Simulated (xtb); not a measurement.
# C3H7S− (SMILES CC(C)[S-]): GFN2-xTB

What is the energy change on altering one bond length of C3H7S− at GFN2-xTB? 

The calculation is run with xtb 6.7.1.

3 further runs of the same task are left out: 3 set aside as unsound or not needed.

## Step 1: The structure to begin with

The species is C3H7S− (11 atoms), meant as a singlet with charge -1. SMILES: `CC(C)[S-]`. Geometry: relaxed at GFN2-xTB.

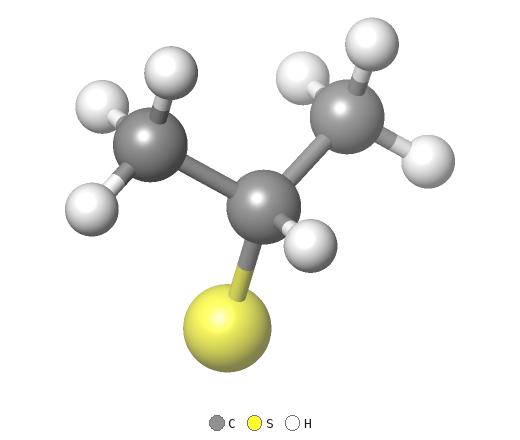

The structure, seen from a chosen angle (carbon grey, sulfur yellow, hydrogen white).

## Step 2: Energy and forces at GFN2-xTB

Input file coord:

```
$coord angs
    -0.4841500     0.9693900    -0.6918100  C
    -0.0532800    -0.4609700    -0.3729200  C
     0.6632900    -0.5109600     0.9752200  C
    -1.4781400    -1.5807800    -0.3863000  S
    -0.9853800     0.9991800    -1.6581000  H
    -1.1880700     1.3156100     0.0646100  H
     0.3738600     1.6517700    -0.7161000  H
     0.6487700    -0.7985700    -1.1552700  H
     1.5456300     0.1399600     0.9860000  H
    -0.0187200    -0.1928800     1.7636100  H
     0.9761900    -1.5317400     1.1910500  H
$end
```

Started as:

```console
$ xtb --grad --gfn 2 --chrg -1 -- coord > out.txt 2> xtb.err
```

Standard output, cut to the lines that bear on the results:

```text
* xtb version 6.7.1
[...]
          :  # basis functions                  29          :
[...]
          :  # electrons                        26          :
[...]
          :  Hamiltonian                  GFN2-xTB          :
[...]
          :  net charge                         -1          :
          :  unpaired electrons                  0          :
[...]
   *** convergence criteria satisfied after 10 iterations ***
[...]
         ::                     SUMMARY                     ::
         :::::::::::::::::::::::::::::::::::::::::::::::::::::
         :: total energy             -13.435366140623 Eh    ::
         :: gradient norm              0.000393608202 Eh/a0 ::
         :: HOMO-LUMO gap              4.200538783987 eV    ::
         ::.................................................::
         :: SCC energy               -13.585390994630 Eh    ::
         :: -> isotropic ES            0.141126177009 Eh    ::
         :: -> anisotropic ES          0.007748029904 Eh    ::
         :: -> anisotropic XC          0.010908896560 Eh    ::
         :: -> dispersion             -0.006793740704 Eh    ::
         :: repulsion energy           0.150024854007 Eh    ::
         :: add. restraining           0.000000000000 Eh    ::
         :: total charge              -1.000000000000 e     ::
         :::::::::::::::::::::::::::::::::::::::::::::::::::::
[...]
        13        2.0000           -0.0929743              -2.5300 (HOMO)
        14                          0.0613927               1.6706 (LUMO)
[...]
     #   Z          covCN         q      C6AA      α(0)
     1   6 C        3.789    -0.066    21.785     6.648
     2   6 C        3.842     0.094    19.005     6.202
     3   6 C        3.789    -0.066    21.785     6.647
     4  16 S        1.045    -0.905   182.895    22.873
     5   1 H        0.925     0.012     2.859     2.644
     6   1 H        0.925     0.011     2.866     2.648
     7   1 H        0.924    -0.030     3.628     2.979
     8   1 H        0.923    -0.043     3.935     3.102
     9   1 H        0.924    -0.030     3.628     2.979
    10   1 H        0.925     0.011     2.867     2.648
    11   1 H        0.925     0.012     2.859     2.644
[...]
     #   Z sym  total        # sym  WBO       # sym  WBO       # sym  WBO
 ---------------------------------------------------------------------------
     1   6 C    3.994 --     2 C    1.005     5 H    0.990     6 H    0.989
                             7 H    0.983
     2   6 C    3.981 --     1 C    1.005     3 C    1.005     4 S    1.003
                             8 H    0.970
     3   6 C    3.994 --     2 C    1.005    11 H    0.990    10 H    0.989
                             9 H    0.983
     4  16 S    1.072 --     2 C    1.003
     5   1 H    1.000 --     1 C    0.990
     6   1 H    1.000 --     1 C    0.989
     7   1 H    0.999 --     1 C    0.983
     8   1 H    0.998 --     2 C    0.970
     9   1 H    0.999 --     3 C    0.983
    10   1 H    1.000 --     3 C    0.989
[...]
molecular dipole:
                 x           y           z       tot (Debye)
 q only:        2.309       2.542       0.668
   full:        2.857       3.011       0.707      10.703
molecular quadrupole (traceless):
[...]
          | TOTAL ENERGY              -13.435366140623 Eh   |
          | GRADIENT NORM               0.000393608202 Eh/α |
          | HOMO-LUMO GAP               4.200538783987 eV   |
           -------------------------------------------------
[...]
```

Standard error:

```text
normal termination of xtb
```

It took 0.03 s on 1 thread of Intel Xeon Platinum 8488C (Sapphire Rapids), shared host.

## Step 3: The distorted shape, same level

Input file coord:

```
$coord angs
    -1.0573990     1.0093810    -1.7703080  C
    -0.6265290    -0.4209790    -1.4514180  C
     0.6632900    -0.5109600     0.9752200  C
    -2.0513890    -1.5407890    -1.4647980  S
    -1.5586290     1.0391710    -2.7365980  H
    -1.7613190     1.3556010    -1.0138880  H
    -0.1993890     1.6917610    -1.7945980  H
     0.0755210    -0.7585790    -2.2337680  H
     1.5456300     0.1399600     0.9860000  H
    -0.0187200    -0.1928800     1.7636100  H
     0.9761900    -1.5317400     1.1910500  H
$end
```

Started as:

```console
$ xtb --grad --gfn 2 -c -1 -- coord > out.txt
```

Standard output, cut to the lines that bear on the results:

```text
* xtb version 6.7.1
[...]
          :  # basis functions                  29          :
[...]
          :  # electrons                        26          :
[...]
          :  Hamiltonian                  GFN2-xTB          :
[...]
          :  net charge                         -1          :
          :  unpaired electrons                  0          :
[...]
   *** convergence criteria satisfied after 14 iterations ***
[...]
         ::                     SUMMARY                     ::
         :::::::::::::::::::::::::::::::::::::::::::::::::::::
         :: total energy             -13.305519273532 Eh    ::
         :: gradient norm              0.069275534506 Eh/a0 ::
         :: HOMO-LUMO gap              0.956873061496 eV    ::
         ::.................................................::
         :: SCC energy               -13.441851514177 Eh    ::
         :: -> isotropic ES            0.114421743396 Eh    ::
         :: -> anisotropic ES          0.011345953121 Eh    ::
         :: -> anisotropic XC          0.008665573273 Eh    ::
         :: -> dispersion             -0.006327595700 Eh    ::
         :: repulsion energy           0.136332240645 Eh    ::
         :: add. restraining           0.000000000000 Eh    ::
         :: total charge              -0.999999999996 e     ::
         :::::::::::::::::::::::::::::::::::::::::::::::::::::
[...]
        13        2.0000           -0.1458812              -3.9696 (HOMO)
        14                         -0.1107168              -3.0128 (LUMO)
[...]
molecular dipole:
                 x           y           z       tot (Debye)
 q only:        1.941       2.071       1.194
   full:        2.391       2.399       1.389       9.304
molecular quadrupole (traceless):
[...]
          | TOTAL ENERGY              -13.305519273532 Eh   |
          | GRADIENT NORM               0.069275534506 Eh/α |
          | HOMO-LUMO GAP               0.956873061496 eV   |
           -------------------------------------------------
[...]
```

Standard error:

```text
normal termination of xtb
```

It took 0.029 s on 1 thread of Intel Xeon Platinum 8488C (Sapphire Rapids), shared host.

## Step 4: Outcome

At GFN2-xTB:

```
                                                         quantity          value
                                        first shape: total energy   -13.43537 Eh
                                         first shape: HOMO energy       -2.53 eV
                                         first shape: LUMO energy        1.67 eV
                                       first shape: HOMO–LUMO gap        4.20 eV
                                   first shape: dispersion energy  -17.84 kJ/mol
                            first shape: largest force on an atom     0.012 eV/Å
                      first shape: mean polarisability (D4 model)     62.0 bohr³
                                    distorted shape: total energy   -13.30552 Eh
                                     distorted shape: HOMO energy       -3.97 eV
                                     distorted shape: LUMO energy       -3.01 eV
                                   distorted shape: HOMO–LUMO gap        0.96 eV
                               distorted shape: dispersion energy  -16.61 kJ/mol
                        distorted shape: largest force on an atom     2.354 eV/Å
                  distorted shape: mean polarisability (D4 model)     67.0 bohr³
energy change with the C2–C3 bond stretched from 1.528 to 2.750 Å       3.533 eV
```

**Reading.** With the C2–C3 bond stretched from 1.528 to 2.750 Å the energy rises by 3.53 eV (341 kJ/mol). Mulliken charges (first shape) run from -0.91 on S4 to +0.09 on C2.
